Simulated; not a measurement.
# Molecular dynamics of CH4F2Ge (part 1 of 2)

System: CH4F2Ge.
Method: RKS PBE/def2-SVP.

It belongs to a series of runs on one base structure; here: dynamics from the start. Figures and captions count atoms from 1; the log counts them from 0 in places.

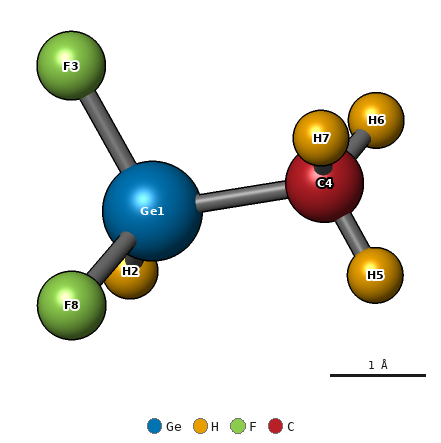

The starting structure (ball-and-stick view, seen at an oblique angle; atoms are numbered from 1 in the order of the input). Sticks mark near contacts. Bond lengths as drawn: C–Ge 1.94 Å, C–H 1.11 Å, F–Ge 1.75 Å and Ge–H 1.55 Å.

**Input**
```yaml
crystal:
  periodic: [false, false, false]
  atoms:
    - { symbol: Ge, position_ang: [-0.047861, 0.052672, 0.065312] }
    - { symbol: H, position_ang: [-0.164001, -0.265543, 1.574996] }
    - { symbol: F, position_ang: [1.662555, 0.161408, -0.307632] }
    - { symbol: C, position_ang: [-0.941574, 1.613923, -0.661608] }
    - { symbol: H, position_ang: [-2.035742, 1.525512, -0.513184] }
    - { symbol: H, position_ang: [-0.576534, 2.529302, -0.155722] }
    - { symbol: H, position_ang: [-0.723822, 1.683595, -1.745006] }
    - { symbol: F, position_ang: [-0.596721, -1.366569, -0.807155] }
basis:
  gaussian: { orbitals: def2-SVP }
hamiltonian:
  xc: pbe
md:
  timestep: 0.5
  n_steps: 150
  ensemble: nvt_langevin
  temperature: 500.0
  initial_velocities: maxwell_boltzmann
  seed: 252996
  friction: 0.05
  masses: [{ species: H, mass: 2.014 }]
```

Hardware: 1 thread of Arm Neoverse V1, 24 GiB of memory available, shared host.

Command:
```bash
dft run input.yaml --threads 1 --pin off --max-ram 2048MiB --backend cpu --events-out ev --progress --plain --runs-dir out
```

**Log**
```
Engine: dft, aarch64-unknown-linux-gnu
Functional definition: PBE
  parameter kappa = 0.804
  parameter beta = 0.06672455060314922
  exchange = pbe_x(kappa = kappa, mu = beta*pi^2/3)
  correlation = pbe_c(beta = beta)
1037 factors; their error is unknown
mean field evaluation 1: about -63019.8026 eV, gradient 6.9e1 eV
mean field evaluation 2: about -62999.7037 eV, gradient 1.2e2 eV
mean field evaluation 4: about -63028.7841 eV, gradient 7.9e0 eV
mean field evaluation 8: about -63028.9201 eV, gradient 6.5e-2 eV
mean field evaluation 16: about -63028.8582 eV, gradient 2.6e-5 eV
mean field -63028.85820833 eV, -2316.2678166617 hartree, gradient 2.6e-5 eV, S^2 0.000000; 0 other end points of the search recorded, 0 dependent functions left out
the calculation of the forces begins
reference -63028.85824041 eV, -2316.2678178405 hartree; 30, 30 occupied and 64, 64 virtual orbitals, 1037 factors
md step     0: t =     0.00 fs  T =   437.5 K  F+E_penalty+E_count = -63028.85820833 eV  E_kin = 0.452410 eV  (26 SCF iters)
these checks for a lower state are left out or cut short: starts, cluster_reference, orbital_swaps, neighbouring_geometries, increment
1037 factors; their error is unknown
mean field -63028.85624894 eV, -2316.2677446552 hartree, gradient 1.0e-5 eV, S^2 0.000000; 0 other end points of the search recorded, 0 dependent functions left out
the calculation of the forces begins
reference -63028.85628101 eV, -2316.2677458339 hartree; 30, 30 occupied and 64, 64 virtual orbitals, 1037 factors
md step     1: t =     0.50 fs  T =   419.4 K  F+E_penalty+E_count = -63028.85624894 eV  E_kin = 0.433718 eV  (29 SCF iters)
[... from here on the SCF iterations and repeated set-up lines of each step are left out, up to the last step ...]
md step     2: t =     1.00 fs  T =   395.6 K  F+E_penalty+E_count = -63028.85032546 eV  E_kin = 0.409127 eV  (29 SCF iters)
md step     3: t =     1.50 fs  T =   479.9 K  F+E_penalty+E_count = -63028.84150867 eV  E_kin = 0.496286 eV  (29 SCF iters)
md step     4: t =     2.00 fs  T =   385.7 K  F+E_penalty+E_count = -63028.83092828 eV  E_kin = 0.398807 eV  (29 SCF iters)
md step     5: t =     2.50 fs  T =   379.7 K  F+E_penalty+E_count = -63028.81950352 eV  E_kin = 0.392682 eV  (29 SCF iters)
md step     6: t =     3.00 fs  T =   303.9 K  F+E_penalty+E_count = -63028.80741481 eV  E_kin = 0.314218 eV  (29 SCF iters)
md step     7: t =     3.50 fs  T =   249.8 K  F+E_penalty+E_count = -63028.79540378 eV  E_kin = 0.258316 eV  (28 SCF iters)
md step     8: t =     4.00 fs  T =   229.8 K  F+E_penalty+E_count = -63028.78455674 eV  E_kin = 0.237586 eV  (29 SCF iters)
md step     9: t =     4.50 fs  T =   236.5 K  F+E_penalty+E_count = -63028.77473575 eV  E_kin = 0.244557 eV  (28 SCF iters)
md step    10: t =     5.00 fs  T =   284.9 K  F+E_penalty+E_count = -63028.76623970 eV  E_kin = 0.294592 eV  (29 SCF iters)
md step    11: t =     5.50 fs  T =   299.4 K  F+E_penalty+E_count = -63028.75903635 eV  E_kin = 0.309654 eV  (29 SCF iters)
md step    12: t =     6.00 fs  T =   323.2 K  F+E_penalty+E_count = -63028.74898850 eV  E_kin = 0.334221 eV  (29 SCF iters)
md step    13: t =     6.50 fs  T =   254.0 K  F+E_penalty+E_count = -63028.73398872 eV  E_kin = 0.262649 eV  (29 SCF iters)
md step    14: t =     7.00 fs  T =   186.6 K  F+E_penalty+E_count = -63028.71622469 eV  E_kin = 0.192973 eV  (28 SCF iters)
md step    15: t =     7.50 fs  T =   215.6 K  F+E_penalty+E_count = -63028.69862507 eV  E_kin = 0.222961 eV  (29 SCF iters)
md step    16: t =     8.00 fs  T =   202.7 K  F+E_penalty+E_count = -63028.68257065 eV  E_kin = 0.209617 eV  (29 SCF iters)
md step    17: t =     8.50 fs  T =   198.9 K  F+E_penalty+E_count = -63028.66868881 eV  E_kin = 0.205666 eV  (29 SCF iters)
md step    18: t =     9.00 fs  T =   176.9 K  F+E_penalty+E_count = -63028.65952859 eV  E_kin = 0.182942 eV  (27 SCF iters)
md step    19: t =     9.50 fs  T =   153.5 K  F+E_penalty+E_count = -63028.65460958 eV  E_kin = 0.158724 eV  (30 SCF iters)
md step    20: t =    10.00 fs  T =   198.5 K  F+E_penalty+E_count = -63028.65015670 eV  E_kin = 0.205216 eV  (30 SCF iters)
md step    21: t =    10.50 fs  T =   190.3 K  F+E_penalty+E_count = -63028.64415561 eV  E_kin = 0.196761 eV  (29 SCF iters)
md step    22: t =    11.00 fs  T =   188.7 K  F+E_penalty+E_count = -63028.63533576 eV  E_kin = 0.195133 eV  (29 SCF iters)
md step    23: t =    11.50 fs  T =   205.9 K  F+E_penalty+E_count = -63028.62777034 eV  E_kin = 0.212929 eV  (29 SCF iters)
md step    24: t =    12.00 fs  T =   234.9 K  F+E_penalty+E_count = -63028.62339603 eV  E_kin = 0.242916 eV  (29 SCF iters)
md step    25: t =    12.50 fs  T =   250.8 K  F+E_penalty+E_count = -63028.61947754 eV  E_kin = 0.259299 eV  (29 SCF iters)
md step    26: t =    13.00 fs  T =   257.2 K  F+E_penalty+E_count = -63028.61685862 eV  E_kin = 0.265980 eV  (28 SCF iters)
md step    27: t =    13.50 fs  T =   268.8 K  F+E_penalty+E_count = -63028.61485059 eV  E_kin = 0.277925 eV  (29 SCF iters)
md step    28: t =    14.00 fs  T =   253.0 K  F+E_penalty+E_count = -63028.61273316 eV  E_kin = 0.261596 eV  (29 SCF iters)
md step    29: t =    14.50 fs  T =   257.4 K  F+E_penalty+E_count = -63028.61317723 eV  E_kin = 0.266175 eV  (29 SCF iters)
md step    30: t =    15.00 fs  T =   246.2 K  F+E_penalty+E_count = -63028.61959472 eV  E_kin = 0.254543 eV  (29 SCF iters)
md step    31: t =    15.50 fs  T =   280.8 K  F+E_penalty+E_count = -63028.63334539 eV  E_kin = 0.290401 eV  (29 SCF iters)
md step    32: t =    16.00 fs  T =   282.9 K  F+E_penalty+E_count = -63028.64959858 eV  E_kin = 0.292584 eV  (28 SCF iters)
md step    33: t =    16.50 fs  T =   300.9 K  F+E_penalty+E_count = -63028.66457660 eV  E_kin = 0.311129 eV  (29 SCF iters)
md step    34: t =    17.00 fs  T =   370.8 K  F+E_penalty+E_count = -63028.67932830 eV  E_kin = 0.383410 eV  (28 SCF iters)
md step    35: t =    17.50 fs  T =   343.4 K  F+E_penalty+E_count = -63028.69196429 eV  E_kin = 0.355094 eV  (29 SCF iters)
md step    36: t =    18.00 fs  T =   377.2 K  F+E_penalty+E_count = -63028.69969758 eV  E_kin = 0.390043 eV  (29 SCF iters)
md step    37: t =    18.50 fs  T =   282.9 K  F+E_penalty+E_count = -63028.70111152 eV  E_kin = 0.292550 eV  (26 SCF iters)
md step    38: t =    19.00 fs  T =   312.3 K  F+E_penalty+E_count = -63028.69840973 eV  E_kin = 0.322899 eV  (29 SCF iters)
md step    39: t =    19.50 fs  T =   338.3 K  F+E_penalty+E_count = -63028.69332241 eV  E_kin = 0.349797 eV  (29 SCF iters)
md step    40: t =    20.00 fs  T =   336.1 K  F+E_penalty+E_count = -63028.68779125 eV  E_kin = 0.347523 eV  (29 SCF iters)
md step    41: t =    20.50 fs  T =   378.8 K  F+E_penalty+E_count = -63028.68585219 eV  E_kin = 0.391710 eV  (28 SCF iters)
md step    42: t =    21.00 fs  T =   443.4 K  F+E_penalty+E_count = -63028.68597263 eV  E_kin = 0.458495 eV  (28 SCF iters)
md step    43: t =    21.50 fs  T =   462.4 K  F+E_penalty+E_count = -63028.68984789 eV  E_kin = 0.478110 eV  (28 SCF iters)
md step    44: t =    22.00 fs  T =   475.4 K  F+E_penalty+E_count = -63028.69897857 eV  E_kin = 0.491592 eV  (29 SCF iters)
md step    45: t =    22.50 fs  T =   453.0 K  F+E_penalty+E_count = -63028.71096472 eV  E_kin = 0.468488 eV  (29 SCF iters)
md step    46: t =    23.00 fs  T =   550.6 K  F+E_penalty+E_count = -63028.72421738 eV  E_kin = 0.569389 eV  (29 SCF iters)
md step    47: t =    23.50 fs  T =   560.2 K  F+E_penalty+E_count = -63028.73323726 eV  E_kin = 0.579327 eV  (28 SCF iters)
md step    48: t =    24.00 fs  T =   519.9 K  F+E_penalty+E_count = -63028.73592756 eV  E_kin = 0.537652 eV  (29 SCF iters)
md step    49: t =    24.50 fs  T =   512.5 K  F+E_penalty+E_count = -63028.73340164 eV  E_kin = 0.530016 eV  (28 SCF iters)
md step    50: t =    25.00 fs  T =   577.5 K  F+E_penalty+E_count = -63028.72669396 eV  E_kin = 0.597146 eV  (29 SCF iters)
md step    51: t =    25.50 fs  T =   568.6 K  F+E_penalty+E_count = -63028.71552445 eV  E_kin = 0.587941 eV  (29 SCF iters)
md step    52: t =    26.00 fs  T =   584.3 K  F+E_penalty+E_count = -63028.69965874 eV  E_kin = 0.604174 eV  (29 SCF iters)
md step    53: t =    26.50 fs  T =   568.5 K  F+E_penalty+E_count = -63028.67942065 eV  E_kin = 0.587824 eV  (29 SCF iters)
md step    54: t =    27.00 fs  T =   577.9 K  F+E_penalty+E_count = -63028.65847852 eV  E_kin = 0.597606 eV  (29 SCF iters)
md step    55: t =    27.50 fs  T =   444.8 K  F+E_penalty+E_count = -63028.64408567 eV  E_kin = 0.459960 eV  (30 SCF iters)
md step    56: t =    28.00 fs  T =   423.6 K  F+E_penalty+E_count = -63028.63508824 eV  E_kin = 0.438074 eV  (27 SCF iters)
md step    57: t =    28.50 fs  T =   432.9 K  F+E_penalty+E_count = -63028.63084921 eV  E_kin = 0.447678 eV  (30 SCF iters)
md step    58: t =    29.00 fs  T =   514.8 K  F+E_penalty+E_count = -63028.62867644 eV  E_kin = 0.532340 eV  (30 SCF iters)
md step    59: t =    29.50 fs  T =   570.5 K  F+E_penalty+E_count = -63028.62724367 eV  E_kin = 0.589923 eV  (30 SCF iters)
md step    60: t =    30.00 fs  T =   604.4 K  F+E_penalty+E_count = -63028.62960447 eV  E_kin = 0.624986 eV  (30 SCF iters)
md step    61: t =    30.50 fs  T =   572.8 K  F+E_penalty+E_count = -63028.63760720 eV  E_kin = 0.592325 eV  (31 SCF iters)
md step    62: t =    31.00 fs  T =   598.9 K  F+E_penalty+E_count = -63028.64807484 eV  E_kin = 0.619260 eV  (31 SCF iters)
md step    63: t =    31.50 fs  T =   585.5 K  F+E_penalty+E_count = -63028.65693019 eV  E_kin = 0.605487 eV  (31 SCF iters)
md step    64: t =    32.00 fs  T =   613.7 K  F+E_penalty+E_count = -63028.66442162 eV  E_kin = 0.634564 eV  (30 SCF iters)
md step    65: t =    32.50 fs  T =   624.2 K  F+E_penalty+E_count = -63028.67021222 eV  E_kin = 0.645479 eV  (31 SCF iters)
md step    66: t =    33.00 fs  T =   563.4 K  F+E_penalty+E_count = -63028.67070510 eV  E_kin = 0.582563 eV  (30 SCF iters)
md step    67: t =    33.50 fs  T =   539.8 K  F+E_penalty+E_count = -63028.66516258 eV  E_kin = 0.558156 eV  (31 SCF iters)
md step    68: t =    34.00 fs  T =   550.6 K  F+E_penalty+E_count = -63028.65272356 eV  E_kin = 0.569323 eV  (31 SCF iters)
md step    69: t =    34.50 fs  T =   556.3 K  F+E_penalty+E_count = -63028.63291267 eV  E_kin = 0.575307 eV  (31 SCF iters)
md step    70: t =    35.00 fs  T =   550.9 K  F+E_penalty+E_count = -63028.61028421 eV  E_kin = 0.569691 eV  (31 SCF iters)
md step    71: t =    35.50 fs  T =   533.4 K  F+E_penalty+E_count = -63028.58719774 eV  E_kin = 0.551598 eV  (30 SCF iters)
md step    72: t =    36.00 fs  T =   447.2 K  F+E_penalty+E_count = -63028.56683718 eV  E_kin = 0.462432 eV  (31 SCF iters)
md step    73: t =    36.50 fs  T =   501.6 K  F+E_penalty+E_count = -63028.55214218 eV  E_kin = 0.518672 eV  (30 SCF iters)
md step    74: t =    37.00 fs  T =   510.5 K  F+E_penalty+E_count = -63028.54004299 eV  E_kin = 0.527886 eV  (28 SCF iters)
md step    75: t =    37.50 fs  T =   485.5 K  F+E_penalty+E_count = -63028.53034864 eV  E_kin = 0.502045 eV  (31 SCF iters)
md step    76: t =    38.00 fs  T =   527.6 K  F+E_penalty+E_count = -63028.52802609 eV  E_kin = 0.545598 eV  (31 SCF iters)
md step    77: t =    38.50 fs  T =   498.9 K  F+E_penalty+E_count = -63028.53398799 eV  E_kin = 0.515876 eV  (30 SCF iters)
md step    78: t =    39.00 fs  T =   503.6 K  F+E_penalty+E_count = -63028.54266154 eV  E_kin = 0.520760 eV  (30 SCF iters)
md step    79: t =    39.50 fs  T =   503.5 K  F+E_penalty+E_count = -63028.55125879 eV  E_kin = 0.520634 eV  (31 SCF iters)
md step    80: t =    40.00 fs  T =   499.9 K  F+E_penalty+E_count = -63028.55533432 eV  E_kin = 0.516977 eV  (30 SCF iters)
md step    81: t =    40.50 fs  T =   467.0 K  F+E_penalty+E_count = -63028.55118867 eV  E_kin = 0.482938 eV  (31 SCF iters)
md step    82: t =    41.00 fs  T =   482.4 K  F+E_penalty+E_count = -63028.54125640 eV  E_kin = 0.498802 eV  (31 SCF iters)
md step    83: t =    41.50 fs  T =   511.4 K  F+E_penalty+E_count = -63028.53113394 eV  E_kin = 0.528804 eV  (31 SCF iters)
md step    84: t =    42.00 fs  T =   480.6 K  F+E_penalty+E_count = -63028.51942865 eV  E_kin = 0.497010 eV  (31 SCF iters)
md step    85: t =    42.50 fs  T =   464.7 K  F+E_penalty+E_count = -63028.50376190 eV  E_kin = 0.480547 eV  (30 SCF iters)
md step    86: t =    43.00 fs  T =   509.8 K  F+E_penalty+E_count = -63028.48680560 eV  E_kin = 0.527141 eV  (31 SCF iters)
md step    87: t =    43.50 fs  T =   554.3 K  F+E_penalty+E_count = -63028.46597614 eV  E_kin = 0.573160 eV  (30 SCF iters)
md step    88: t =    44.00 fs  T =   500.5 K  F+E_penalty+E_count = -63028.44185636 eV  E_kin = 0.517600 eV  (31 SCF iters)
md step    89: t =    44.50 fs  T =   473.2 K  F+E_penalty+E_count = -63028.41820602 eV  E_kin = 0.489351 eV  (31 SCF iters)
md step    90: t =    45.00 fs  T =   406.6 K  F+E_penalty+E_count = -63028.39714447 eV  E_kin = 0.420494 eV  (31 SCF iters)
md step    91: t =    45.50 fs  T =   387.8 K  F+E_penalty+E_count = -63028.38170347 eV  E_kin = 0.400988 eV  (31 SCF iters)
md step    92: t =    46.00 fs  T =   361.2 K  F+E_penalty+E_count = -63028.36758469 eV  E_kin = 0.373524 eV  (30 SCF iters)
md step    93: t =    46.50 fs  T =   410.8 K  F+E_penalty+E_count = -63028.35336909 eV  E_kin = 0.424775 eV  (27 SCF iters)
md step    94: t =    47.00 fs  T =   416.7 K  F+E_penalty+E_count = -63028.34647571 eV  E_kin = 0.430942 eV  (31 SCF iters)
md step    95: t =    47.50 fs  T =   405.4 K  F+E_penalty+E_count = -63028.34866334 eV  E_kin = 0.419251 eV  (31 SCF iters)
md step    96: t =    48.00 fs  T =   431.9 K  F+E_penalty+E_count = -63028.36004446 eV  E_kin = 0.446582 eV  (31 SCF iters)
md step    97: t =    48.50 fs  T =   429.1 K  F+E_penalty+E_count = -63028.37688627 eV  E_kin = 0.443714 eV  (30 SCF iters)
md step    98: t =    49.00 fs  T =   421.5 K  F+E_penalty+E_count = -63028.39421821 eV  E_kin = 0.435832 eV  (31 SCF iters)
md step    99: t =    49.50 fs  T =   477.1 K  F+E_penalty+E_count = -63028.41349114 eV  E_kin = 0.493384 eV  (30 SCF iters)
md step   100: t =    50.00 fs  T =   553.6 K  F+E_penalty+E_count = -63028.43095324 eV  E_kin = 0.572479 eV  (30 SCF iters)
md step   101: t =    50.50 fs  T =   481.2 K  F+E_penalty+E_count = -63028.44174078 eV  E_kin = 0.497634 eV  (30 SCF iters)
md step   102: t =    51.00 fs  T =   447.7 K  F+E_penalty+E_count = -63028.44630113 eV  E_kin = 0.462946 eV  (30 SCF iters)
md step   103: t =    51.50 fs  T =   491.4 K  F+E_penalty+E_count = -63028.44672875 eV  E_kin = 0.508152 eV  (30 SCF iters)
md step   104: t =    52.00 fs  T =   576.2 K  F+E_penalty+E_count = -63028.44438111 eV  E_kin = 0.595866 eV  (31 SCF iters)
md step   105: t =    52.50 fs  T =   542.4 K  F+E_penalty+E_count = -63028.44342253 eV  E_kin = 0.560925 eV  (31 SCF iters)
md step   106: t =    53.00 fs  T =   537.0 K  F+E_penalty+E_count = -63028.45146956 eV  E_kin = 0.555274 eV  (30 SCF iters)
md step   107: t =    53.50 fs  T =   501.3 K  F+E_penalty+E_count = -63028.46876930 eV  E_kin = 0.518392 eV  (29 SCF iters)
md step   108: t =    54.00 fs  T =   578.4 K  F+E_penalty+E_count = -63028.49336119 eV  E_kin = 0.598156 eV  (30 SCF iters)
md step   109: t =    54.50 fs  T =   663.0 K  F+E_penalty+E_count = -63028.52134934 eV  E_kin = 0.685632 eV  (30 SCF iters)
md step   110: t =    55.00 fs  T =   673.1 K  F+E_penalty+E_count = -63028.55004323 eV  E_kin = 0.696062 eV  (30 SCF iters)
md step   111: t =    55.50 fs  T =   732.4 K  F+E_penalty+E_count = -63028.57623551 eV  E_kin = 0.757318 eV  (27 SCF iters)
md step   112: t =    56.00 fs  T =   694.6 K  F+E_penalty+E_count = -63028.59261790 eV  E_kin = 0.718306 eV  (30 SCF iters)
md step   113: t =    56.50 fs  T =   809.8 K  F+E_penalty+E_count = -63028.60025282 eV  E_kin = 0.837380 eV  (30 SCF iters)
md step   114: t =    57.00 fs  T =   781.6 K  F+E_penalty+E_count = -63028.60198511 eV  E_kin = 0.808236 eV  (30 SCF iters)
md step   115: t =    57.50 fs  T =   746.7 K  F+E_penalty+E_count = -63028.60047214 eV  E_kin = 0.772124 eV  (29 SCF iters)
md step   116: t =    58.00 fs  T =   736.7 K  F+E_penalty+E_count = -63028.59887428 eV  E_kin = 0.761817 eV  (29 SCF iters)
md step   117: t =    58.50 fs  T =   696.2 K  F+E_penalty+E_count = -63028.59932009 eV  E_kin = 0.719875 eV  (30 SCF iters)
md step   118: t =    59.00 fs  T =   643.9 K  F+E_penalty+E_count = -63028.60535785 eV  E_kin = 0.665830 eV  (30 SCF iters)
md step   119: t =    59.50 fs  T =   637.3 K  F+E_penalty+E_count = -63028.61897389 eV  E_kin = 0.658990 eV  (30 SCF iters)
md step   120: t =    60.00 fs  T =   699.4 K  F+E_penalty+E_count = -63028.63728648 eV  E_kin = 0.723196 eV  (30 SCF iters)
md step   121: t =    60.50 fs  T =   654.3 K  F+E_penalty+E_count = -63028.65612877 eV  E_kin = 0.676646 eV  (30 SCF iters)
md step   122: t =    61.00 fs  T =   775.7 K  F+E_penalty+E_count = -63028.67916854 eV  E_kin = 0.802183 eV  (30 SCF iters)
md step   123: t =    61.50 fs  T =   815.8 K  F+E_penalty+E_count = -63028.70279429 eV  E_kin = 0.843587 eV  (30 SCF iters)
md step   124: t =    62.00 fs  T =   871.7 K  F+E_penalty+E_count = -63028.71831105 eV  E_kin = 0.901435 eV  (30 SCF iters)
md step   125: t =    62.50 fs  T =   790.2 K  F+E_penalty+E_count = -63028.72456157 eV  E_kin = 0.817101 eV  (30 SCF iters)
md step   126: t =    63.00 fs  T =   697.2 K  F+E_penalty+E_count = -63028.72406647 eV  E_kin = 0.720913 eV  (29 SCF iters)
md step   127: t =    63.50 fs  T =   705.3 K  F+E_penalty+E_count = -63028.71857563 eV  E_kin = 0.729342 eV  (30 SCF iters)
md step   128: t =    64.00 fs  T =   656.3 K  F+E_penalty+E_count = -63028.70963722 eV  E_kin = 0.678684 eV  (30 SCF iters)
md step   129: t =    64.50 fs  T =   644.8 K  F+E_penalty+E_count = -63028.69780675 eV  E_kin = 0.666819 eV  (29 SCF iters)
md step   130: t =    65.00 fs  T =   617.6 K  F+E_penalty+E_count = -63028.68704738 eV  E_kin = 0.638629 eV  (27 SCF iters)
md step   131: t =    65.50 fs  T =   603.0 K  F+E_penalty+E_count = -63028.68135304 eV  E_kin = 0.623559 eV  (29 SCF iters)
md step   132: t =    66.00 fs  T =   615.0 K  F+E_penalty+E_count = -63028.68064506 eV  E_kin = 0.636003 eV  (29 SCF iters)
md step   133: t =    66.50 fs  T =   614.0 K  F+E_penalty+E_count = -63028.68532035 eV  E_kin = 0.634911 eV  (29 SCF iters)
md step   134: t =    67.00 fs  T =   680.7 K  F+E_penalty+E_count = -63028.69073732 eV  E_kin = 0.703929 eV  (29 SCF iters)
md step   135: t =    67.50 fs  T =   646.8 K  F+E_penalty+E_count = -63028.69724905 eV  E_kin = 0.668794 eV  (29 SCF iters)
md step   136: t =    68.00 fs  T =   554.6 K  F+E_penalty+E_count = -63028.70202690 eV  E_kin = 0.573508 eV  (30 SCF iters)
md step   137: t =    68.50 fs  T =   693.3 K  F+E_penalty+E_count = -63028.70052663 eV  E_kin = 0.716907 eV  (30 SCF iters)
md step   138: t =    69.00 fs  T =   718.9 K  F+E_penalty+E_count = -63028.68842876 eV  E_kin = 0.743442 eV  (30 SCF iters)
md step   139: t =    69.50 fs  T =   648.3 K  F+E_penalty+E_count = -63028.66735775 eV  E_kin = 0.670400 eV  (29 SCF iters)
md step   140: t =    70.00 fs  T =   623.1 K  F+E_penalty+E_count = -63028.63845682 eV  E_kin = 0.644351 eV  (30 SCF iters)
md step   141: t =    70.50 fs  T =   686.8 K  F+E_penalty+E_count = -63028.60253859 eV  E_kin = 0.710180 eV  (30 SCF iters)
md step   142: t =    71.00 fs  T =   630.8 K  F+E_penalty+E_count = -63028.56537125 eV  E_kin = 0.652335 eV  (30 SCF iters)
md step   143: t =    71.50 fs  T =   535.4 K  F+E_penalty+E_count = -63028.53505751 eV  E_kin = 0.553672 eV  (30 SCF iters)
md step   144: t =    72.00 fs  T =   484.1 K  F+E_penalty+E_count = -63028.51660794 eV  E_kin = 0.500643 eV  (30 SCF iters)
md step   145: t =    72.50 fs  T =   483.3 K  F+E_penalty+E_count = -63028.50622922 eV  E_kin = 0.499791 eV  (30 SCF iters)
md step   146: t =    73.00 fs  T =   464.5 K  F+E_penalty+E_count = -63028.49899805 eV  E_kin = 0.480321 eV  (30 SCF iters)
md step   147: t =    73.50 fs  T =   453.7 K  F+E_penalty+E_count = -63028.49190985 eV  E_kin = 0.469162 eV  (30 SCF iters)
md step   148: t =    74.00 fs  T =   439.9 K  F+E_penalty+E_count = -63028.48739101 eV  E_kin = 0.454881 eV  (30 SCF iters)
```

The PBE/def2-SVP dynamics run behind this (8 atoms in its input) needed 6.7 min of wall time on one thread of Arm Neoverse V1. The machine was shared with other jobs. The program was a development build.
